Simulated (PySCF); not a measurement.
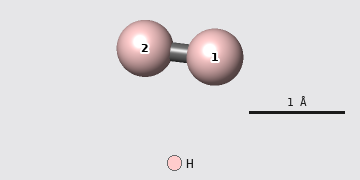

The starting structure (ball-and-stick view, seen at an oblique angle; atoms are numbered from 1 in the order of the input). Bond lengths as drawn: H–H 0.75 Å.

# Geometry relaxation, with input and output: H₂

H₂, computed with RKS PBE0-D4/def2-TZVP, density fitting (PySCF 2.14.0).

### Input
```python
import json, numpy as np
from pyscf import gto, scf, dft, mp, cc
EV, BOHR = 27.211386245988, 0.529177210903
mol = gto.M(atom="""
H 1.062260 -0.595586 -2.309041
H 1.329715 -0.647962 -1.612731
""", basis="def2-tzvp", charge=0, spin=0, max_memory=7225, verbose=0)
def mean_field(mol, dm=None):
    mf = dft.RKS(mol, xc="pbe0").density_fit()
    mf.conv_tol = 1e-9; mf.grids.level = 4
    mf.kernel(dm0=dm)
    if not mf.converged: mf = mf.newton().run(mf.mo_coeff, mf.mo_occ)
    assert mf.converged
    return mf
def d4(mol):
    from pyscf.dispersion.dftd4 import DFTD4Dispersion
    real = gto.M(atom=[(mol.atom_pure_symbol(i), mol.atom_coord(i)) for i in range(2)], unit='B', charge=mol.charge, spin=None, basis='def2-svp', verbose=0)
    r = DFTD4Dispersion(real, xc="pbe0", atm=True).get_dispersion(grad=True); return r["energy"], r["gradient"]
def energy_and_gradient(mol, dm=None):
    mf = mean_field(mol, dm); e, g = d4(mol)
    return mf, (mf.e_tot + e) * EV, (mf.nuc_grad_method().kernel()[:2] + g) * EV / BOHR
out = {}
# rational-function steps on a BFGS-updated Hessian; the first Hessian (eV/A^2) comes from GFN2-xTB
H = np.load("h0.npy"); x = mol.atom_coords(unit="A").ravel(); dm = old = None; trust = 0.2; steps = []
for it in range(90):
    mol.set_geom_(x.reshape(-1, 3), unit="A"); mf, e, g = energy_and_gradient(mol, dm); g = g.ravel(); dm = mf.make_rdm1()
    print(f"relax step {it + 1}: E = {e:.6f} eV, largest force component {abs(g).max():.4f} eV/A", flush=True); steps.append([e, x.reshape(-1, 3).tolist(), (-g).reshape(-1, 3).tolist()])
    if abs(g).max() < 0.008: out['converged'] = True; break
    if old is not None:
        s, z = x - old[0], g - old[1]
        if s @ z > 1e-8: H = H + np.outer(z, z) / (s @ z) - np.outer(H @ s, H @ s) / (s @ H @ s)
        trust = max(0.03, trust / 2) if e > old[2] + 1e-4 else min(0.35, trust * 1.3)
    w, V = np.linalg.eigh(H); w = np.maximum(abs(w), 0.08); f = V.T @ g; M = np.diag(np.append(w, 0.0)); M[-1, :-1] = M[:-1, -1] = f
    dx = V @ (-f / (w - np.linalg.eigvalsh(M)[0])); big = np.linalg.norm(dx.reshape(-1, 3), axis=1).max(); dx *= min(1, trust / big)
    old = (x, g, e); x = x + dx
out.update(energy=e, forces=steps[-1][2], positions=steps[-1][1], steps=steps)
out['s2'] = mf.spin_square()[0]; out['nelec'] = mol.nelec
print(f"Total energy {out['energy']:.6f} eV, <S^2> {out['s2']:.4f}")
json.dump(out, open("out.json", "w"), default=float)
```

Machine: 4 threads of Arm Neoverse V1, 23 GiB of memory available, shared host.

Command:
```bash
OMP_NUM_THREADS=4 python run.py
```

### The program's output
```
relax step 1: E = -31.790747 eV, largest force component 0.0572 eV/A
relax step 2: E = -31.790799 eV, largest force component 0.0074 eV/A
Total energy -31.790799 eV, <S^2> 0.0000
```

### Trajectory as extended XYZ (Å, eV, eV/Å), 2 frames, from step=1 to step=2
```
2
Properties=species:S:1:pos:R:3:forces:R:3 step=1 energy=-31.79075
H     1.0623   -0.5956   -2.3090    0.0220  -0.0043   0.0572
H     1.3297   -0.6480   -1.6127   -0.0220   0.0043  -0.0572
2
Properties=species:S:1:pos:R:3:forces:R:3 step=2 energy=-31.79080
H     1.0626   -0.5957   -2.3081   -0.0028   0.0006  -0.0074
H     1.3294   -0.6479   -1.6136    0.0028  -0.0006   0.0074
```

### Results in brief

```tsv
quantity	value
outcome	converged
total energy	−31.7908 eV
largest force (length of the vector) at the end	0.008 eV/Å
wall time	1.1 s (CPU time 1.4 s)
peak memory	0.17 GiB
```
